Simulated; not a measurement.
Si4PH13: several calculations on one system

## 1. Relaxation

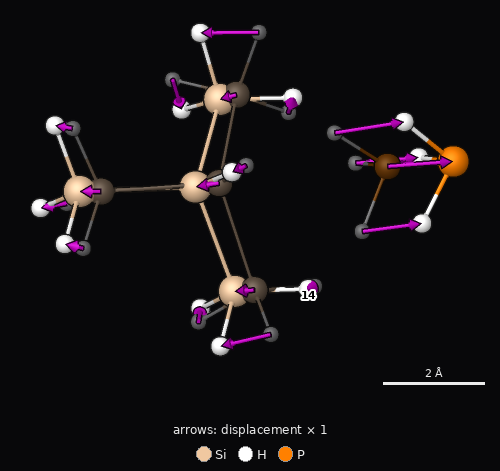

This is a relaxation of Si4PH13. The starting structure is drawn faded, the final one solid; purple arrows show the displacements, at their true length. The two geometries are superimposed by the best rigid fit.

Style: ball-and-stick. Shown at a tilt.

The run was meant to prepare an end point of a later path (reaction) calculation, from a guessed geometry; whether the relaxed structure still is that end point isn't judged here.

These are results of RKS B3LYP/6-31G*, not measurements.

Input file:
```yaml
crystal:
  periodic: [false, false, false]
  atoms:
    - { symbol: Si, position_ang: [0.006412, -0.123009, -0.086135] }
    - { symbol: H, position_ang: [-0.053826, -0.180253, 1.379782] }
    - { symbol: Si, position_ang: [2.228936, 0.168214, -0.840109] }
    - { symbol: H, position_ang: [2.760073, -1.063539, -1.487469] }
    - { symbol: H, position_ang: [2.286084, 1.272315, -1.837118] }
    - { symbol: H, position_ang: [3.124777, 0.515628, 0.298026] }
    - { symbol: Si, position_ang: [-1.154295, 1.851092, -0.693091] }
    - { symbol: H, position_ang: [-2.59869, 1.761474, -0.332006] }
    - { symbol: H, position_ang: [-0.584603, 3.042421, -0.000188] }
    - { symbol: H, position_ang: [-1.066738, 2.091472, -2.161365] }
    - { symbol: Si, position_ang: [-1.156499, -1.888747, -1.135032] }
    - { symbol: H, position_ang: [-2.237642, -2.396922, -0.245803] }
    - { symbol: H, position_ang: [-1.78134, -1.383255, -2.389426] }
    - { symbol: H, position_ang: [-0.266748, -3.028246, -1.489344] }
    - { symbol: P, position_ang: [1.300279, -2.706647, 1.733133] }
    - { symbol: H, position_ang: [-0.085703, -2.855147, 1.462111] }
    - { symbol: H, position_ang: [1.638963, -2.356721, 0.40203] }
    - { symbol: H, position_ang: [1.15726, -1.36513, 2.169504] }
basis:
  gaussian: { orbitals: "6-31G*" }
hamiltonian:
  xc: b3lyp
relax:
  f_tol: 0.03
  max_steps: 50
output:
  orbitals: {}
```

Run as
```bash
dft run input.yaml --threads 4 --pin off --max-ram 5120MiB --backend cpu --events-out ev --progress --plain --runs-dir out
```

### Describe the change and its energy.

After 17 geometry steps the energy has fallen by 48.6 kJ/mol. The largest force component goes from 0.81 to 0.015 eV/Å. The forces were under the threshold at step 11 (counted from 0), but the run went on from there. The largest move after the best rigid fit is that of H18, 1.42 Å. Largest moves by element: H 1.42 Å, P 1.33 Å, Si 0.49 Å. Some distances before and after: Si1–H2 1.468 → 1.496 Å, Si1–Si7 2.369 → 2.357 Å, P15–H16 1.420 → 1.424 Å. Bond angles that change, for instance: H2–Si1–Si11 113.2° → 108.0°, Si3–Si1–Si7 106.0° → 111.0°, Si3–Si1–Si11 114.4° → 111.0°. Among other motions, groups turn about Si1–Si3 by about 40°, Si1–Si11 by about 30°. Cost: 59 s on 4 threads of Arm Neoverse V1, with other jobs on the host, peak memory 0.35 GiB.

## 2. Relaxation

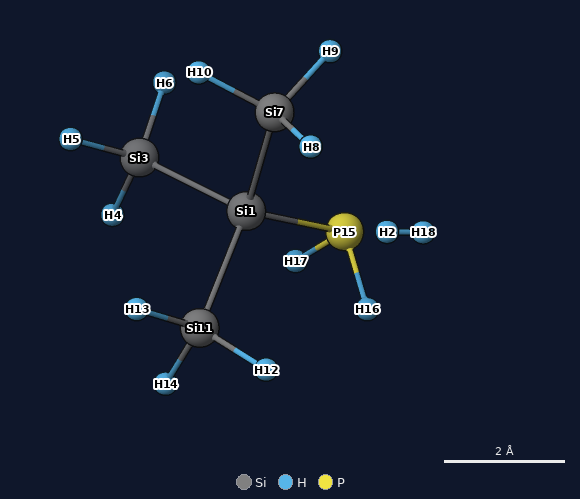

Starting structure of Si$_{4}$PH$_{13}$. The picture is a ball-and-stick view, seen from a free direction.

The run was meant to prepare an end point of a later path (reaction) calculation, from a guessed geometry; whether the relaxed structure still is that end point isn't judged here.

Method: RKS B3LYP/6-31G*.

The input:
```yaml
crystal:
  periodic: [false, false, false]
  atoms:
    - { symbol: Si, position_ang: [0.397064, -0.513027, -0.240722] }
    - { symbol: H, position_ang: [-1.400314, -0.432628, 1.735434] }
    - { symbol: Si, position_ang: [2.287681, -0.102592, -1.60165] }
    - { symbol: H, position_ang: [3.026407, -1.364868, -1.886314] }
    - { symbol: H, position_ang: [1.875607, 0.50486, -2.8974] }
    - { symbol: H, position_ang: [3.225831, 0.837168, -0.924653] }
    - { symbol: Si, position_ang: [-0.637408, 1.602309, -0.003619] }
    - { symbol: H, position_ang: [-2.102016, 1.492304, 0.241766] }
    - { symbol: H, position_ang: [-0.028137, 2.367684, 1.118187] }
    - { symbol: H, position_ang: [-0.443659, 2.37038, -1.264841] }
    - { symbol: Si, position_ang: [-1.029011, -1.976923, -1.421026] }
    - { symbol: H, position_ang: [-2.177896, -2.393021, -0.568576] }
    - { symbol: H, position_ang: [-1.56899, -1.324881, -2.647347] }
    - { symbol: H, position_ang: [-0.286509, -3.202529, -1.828274] }
    - { symbol: P, position_ang: [1.175807, -1.34749, 1.659844] }
    - { symbol: H, position_ang: [0.250707, -2.417216, 1.807516] }
    - { symbol: H, position_ang: [2.173206, -2.173245, 1.062448] }
    - { symbol: H, position_ang: [-1.221672, -0.571286, 2.406727] }
basis:
  gaussian: { orbitals: "6-31G*" }
hamiltonian:
  xc: b3lyp
relax:
  f_tol: 0.03
  max_steps: 50
```

Run as
```bash
dft run input.yaml --threads 4 --pin off --max-ram 5120MiB --backend cpu --events-out ev --progress --plain --runs-dir out
```

> Predict the outcome.

Over 22 accepted moves (24 points after the start) the energy falls by 0.359 eV. The largest force component goes from 1.4 to 0.002 eV/Å. The line search rejected the trial steps at points 13, 20 of the run, counted from 0. The forces were under the threshold at step 9 (counted from 0), but the run went on from there. H18 moves most after the best rigid fit: 2.10 Å. Largest moves by element: H 2.10 Å, Si 0.44 Å, P 0.39 Å. Some distances before and after: Si1–P15 2.217 → 2.305 Å, H2–H18 0.708 → 0.743 Å, Si1–Si3 2.365 → 2.360 Å. Among the angles between lasting bonds that change: Si7–Si1–P15 113.8° → 107.4°, Si3–Si1–Si7 104.6° → 109.2°, Si3–Si1–Si11 107.6° → 110.3°. Among other motions, groups turn about Si1–P15 by about 35°, Si1–Si7 by about 25°.

History of the run:

```csv
step,"E − E(0), eV","largest force component, eV/Å",note
0,0.0000,1.4309,
1,-0.1719,0.3057,
2,-0.2311,0.2300,
3,-0.2691,0.1376,
4,-0.2931,0.0900,
5,-0.3100,0.1290,
6,-0.3187,0.3605,
7,-0.3202,0.6074,
8,-0.3333,0.3754,
9,-0.3447,0.0146,
10,-0.3487,0.1846,
11,-0.3512,0.0668,
12,-0.3536,0.0064,
13,-0.3494,0.5670,rejected
14,-0.3550,0.0490,
15,-0.3557,0.1132,
16,-0.3559,0.1997,
17,-0.3568,0.1080,
18,-0.3574,0.0035,
19,-0.3580,0.0415,
20,-0.3570,0.2670,rejected
21,-0.3583,0.0544,
22,-0.3584,0.0939,
23,-0.3586,0.0738,
24,-0.3588,0.0020,
```

The structure at the end:

```xyz
18

Si    0.6686   -0.5100   -0.5808
H    -2.6811   -0.2111    3.3236
Si    2.5440   -0.0263   -1.9288
H     3.3399   -1.2599   -2.1823
H     2.1045    0.5242   -3.2411
H     3.4254    0.9746   -1.2673
Si   -0.4562    1.5003   -0.0694
H    -1.6426    1.2355    0.7924
H     0.4453    2.4422    0.6493
H    -0.9271    2.1578   -1.3203
Si   -0.7828   -1.9958   -1.6984
H    -1.9499   -2.3236   -0.8324
H    -1.2925   -1.4066   -2.9690
H    -0.0717   -3.2643   -2.0225
P     1.4609   -1.3789    1.4020
H     0.1912   -1.8113    1.8852
H     1.7957   -2.6596    0.8720
H    -2.6548   -0.6322    3.9351
```

After the run, drawn alike:

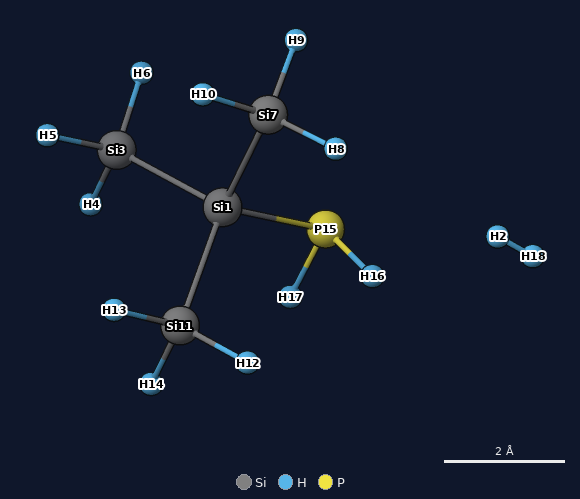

Limits of the set-up: the start holds two separate molecules, 2.4 Å apart at their closest, whose relative position is a soft coordinate and is computed without a dispersion correction.

## 3. Path

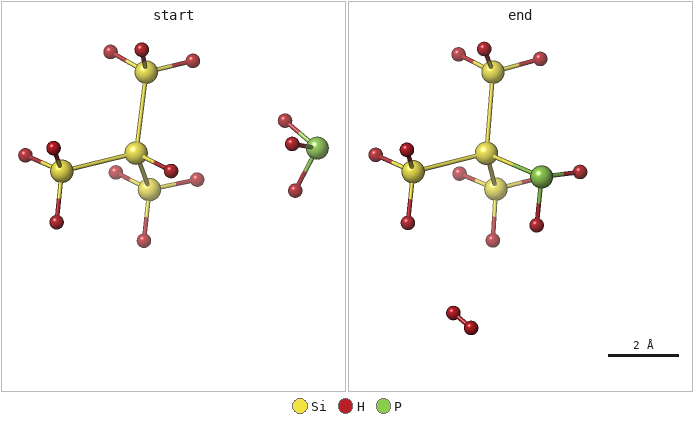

The two relaxed end points of a path for Si4PH13, made up at the start of Si4H10 and PH₃. A ball-and-stick model, seen at a tilt.

The calculation used an electronic-structure code, RKS B3LYP/6-31G*.

Settings: 5 movable images; climbing image; force threshold 0.03 eV/Å; iteration limit 60.

Start:
```xyz
18

Si   -0.1889    0.2221   -0.3721
H    -0.2013   -0.0336    1.1014
Si    2.0599    0.3936   -1.0575
H     2.7810   -0.8914   -0.8334
H     2.1341    0.7222   -2.5089
H     2.7628    1.4652   -0.2985
Si   -1.3483    2.2361   -0.7668
H    -2.7450    2.1515   -0.2566
H    -0.6704    3.3786   -0.0931
H    -1.4019    2.5222   -2.2276
Si   -1.2586   -1.5902   -1.4346
H    -2.6707   -1.7127   -0.9784
H    -1.2600   -1.3982   -2.9115
H    -0.5550   -2.8680   -1.1316
P     1.7926   -3.7447    2.3984
H     0.3908   -3.7515    2.1470
H     2.1140   -3.3351    1.0731
H     1.7817   -2.4112    2.8982
```

End:
```xyz
18

Si    0.6502   -0.4607   -0.6098
H    -2.4567   -0.6268    3.4980
Si    2.4027    0.2282   -2.0317
H     3.2555   -0.9322   -2.4134
H     1.8477    0.8296   -3.2762
H     3.2609    1.2417   -1.3589
Si   -0.5618    1.4355    0.0998
H    -1.6724    1.0401    1.0112
H     0.3237    2.3878    0.8246
H    -1.1509    2.1374   -1.0745
Si   -0.7748   -1.9660   -1.7352
H    -1.8620   -2.4232   -0.8250
H    -1.3996   -1.3335   -2.9314
H    -0.0088   -3.1623   -2.1844
P     1.6190   -1.3978    1.2605
H     0.4117   -1.9420    1.7885
H     1.9979   -2.6181    0.6277
H    -2.3656   -1.0826    4.0776
```

Question: Predict the minimum-energy path and its barrier.

Answer: Forward barrier 3.42 eV, backward barrier 3.35 eV, with image 3 at the top; the reaction energy is +0.07 eV. Breaking: P15–H18 (1.42 → 1.90 at the top → 4.89 Å), Si1–H2 (1.50 → 1.76 at the top → 5.15 Å). Forming: H2–H18 (3.58 → 0.95 at the top → 0.74 Å), Si1–P15 (5.23 → 2.94 at the top → 2.31 Å). The band is converged. At the top, the vibrational analysis gives one imaginary mode (1688i cm⁻¹), as a transition state must have.

Energies of the converged images:

| image | path (Å) | E (eV) |
| --- | --- | --- |
| 0 | 0.00 | 0.000 |
| 1 | 2.25 | 0.001 |
| 2 | 4.50 | 0.100 |
| 3 | 6.75 | 3.424 |
| 4 | 9.12 | 0.308 |
| 5 | 11.48 | 0.132 |
| 6 | 13.85 | 0.072 |

The geometry at the top of the path:

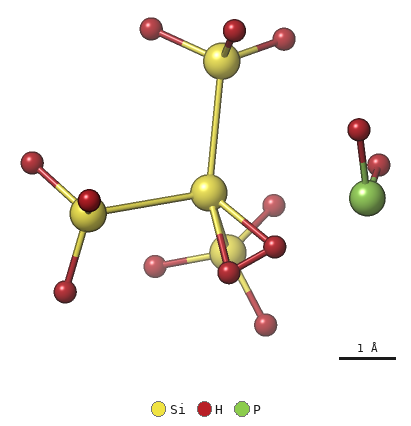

Limits of the set-up: the start holds two separate molecules, 3.2 Å apart at their closest, whose relative position is a soft coordinate and is computed without a dispersion correction.

Cost: 10 min on 4 threads of Arm Neoverse V1, with other jobs on the host, peak memory 0.36 GiB.
